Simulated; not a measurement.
# C2H6FNOW (SMILES C[N]=[W]([CH3])(=[O])[F]): what the fields show

Input

```
crystal:
  periodic: [false, false, false]
  atoms:
    - {symbol: C, position_ang: [-1.646673, -1.335074, 0.808489]}
    - {symbol: C, position_ang: [1.598651, 0.714658, -0.893603]}
    - {symbol: F, position_ang: [-0.009943, 2.618480, 1.313244]}
    - {symbol: "N", position_ang: [-0.781135, -0.219112, 0.684871]}
    - {symbol: O, position_ang: [-1.242310, 1.670020, -1.312710]}
    - {symbol: W, position_ang: [-0.225107, 1.282707, -0.000575]}
    - {symbol: H, position_ang: [-2.434032, -1.335265, 0.033570]}
    - {symbol: H, position_ang: [-1.069157, -2.270148, 0.709546]}
    - {symbol: H, position_ang: [-2.128636, -1.349237, 1.800723]}
    - {symbol: H, position_ang: [2.299862, 0.370998, -0.114495]}
    - {symbol: H, position_ang: [1.466767, -0.102025, -1.619376]}
    - {symbol: H, position_ang: [2.034126, 1.581654, -1.420046]}
basis:
  gaussian: {orbitals: def2-SVPD}
output: {forces: true, orbitals: {seedname: orbitals}}
hamiltonian: {xc: pbe0}
```

Launched as:

```sh
dft run input.yaml --threads 2 --pin off --max-ram 6090MiB --events-out events.jsonl --progress --plain --runs-dir runs
```

Geometry: PBE0-D4/def2-SVP; core potentials replace the inner electrons of W.

Theory: isolated molecule in a Gaussian basis; Kohn-Sham density functional theory, functional PBE0.

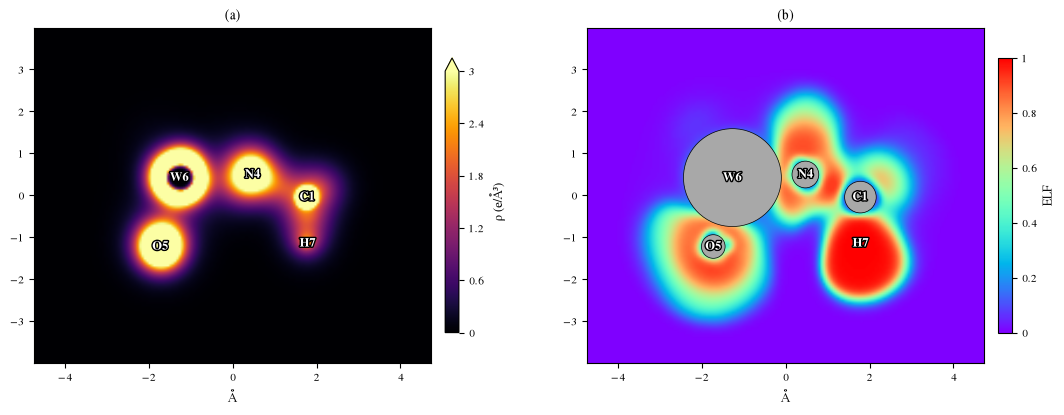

Figure 1. (a) electron density; (b) electron localisation function on the plane of atoms N4, C1 and H7. Grey discs cover the atomic cores in the ELF map.

Interpret the plot.

Answer. The section cuts through C, N, O, W and H sites. C–N (1.42 Å): ρ is about 2 e/Å³ halfway; the ELF peaks at about 0.90 between the atoms (localised, covalent bonding). W–O (1.70 Å): the density is about 1.8 e/Å³ at the midpoint; the ELF peaks at about 0.80 in the valence shell of O, 0.5 Å from its nucleus, and drops to about 0.35 between the two atoms. W–N (1.74 Å): the density is about 1.7 e/Å³ at the midpoint; the ELF peaks at about 0.75 in the valence shell of N, 0.5 Å from its nucleus, and drops to about 0.35 between the two atoms. C–H (1.10 Å): ρ is about 1.9 e/Å³ halfway; the ELF climbs to about 1 towards the hydrogen, as it does in any bond to H (a covalent bond by its length).

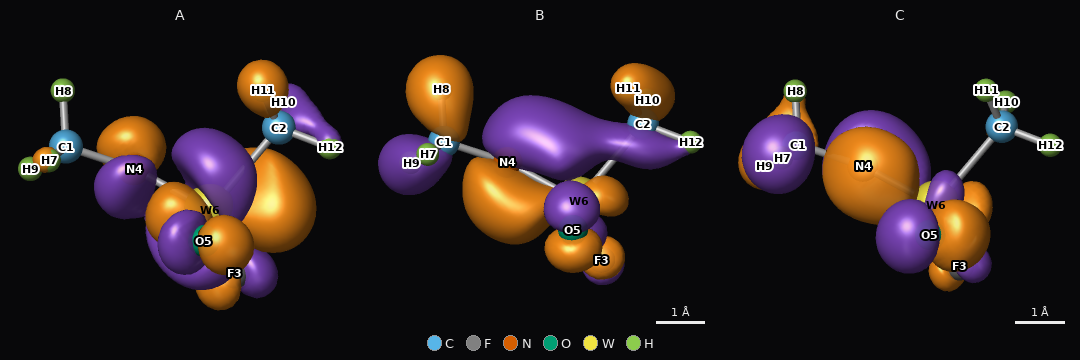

Figure 2. Three frontier orbitals at ±0.1 Å⁻³ᐟ² (orange and purple are the two phases), in no order.

Which picture is the HOMO−1, the HOMO and the LUMO?

Answer. B is the HOMO−1 (−8.26 eV). Its weight (Hirshfeld) is mainly on N4 (about 40 %), W6 (about 20 %), C1 (about 10 %), C2 (about 10 %) and O5 (about 5 %). C is the HOMO (−7.78 eV). It lies mainly on N4 (about 45 %), O5 (about 15 %), W6 (about 15 %), C1 (about 10 %) and H7 (about 5 %). A is the LUMO (−1.82 eV). It lies mainly on W6 (about 60 %), N4 (about 10 %), O5 (about 10 %), F3 (about 10 %) and C2 (about 5 %).

What is the HOMO–LUMO gap?

Answer. 5.96 eV between the orbital energies.

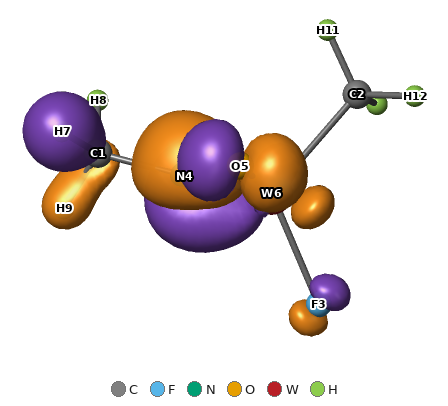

Figure 3. The HOMO at ±0.15 Å⁻³ᐟ² (orange and purple are the two phases), seen at a tilt.

What is the character of this orbital?

Answer. Its weight (Hirshfeld) is mainly on N4 (about 45 %), O5 (about 15 %), W6 (about 15 %), C1 (about 10 %) and H7 (about 5 %). Its energy is −7.78 eV.

Cost: the run behind this (12 atoms in its input) took 8.4 s on 2 threads of Arm Neoverse V2. The host was shared, and the program was a development build.
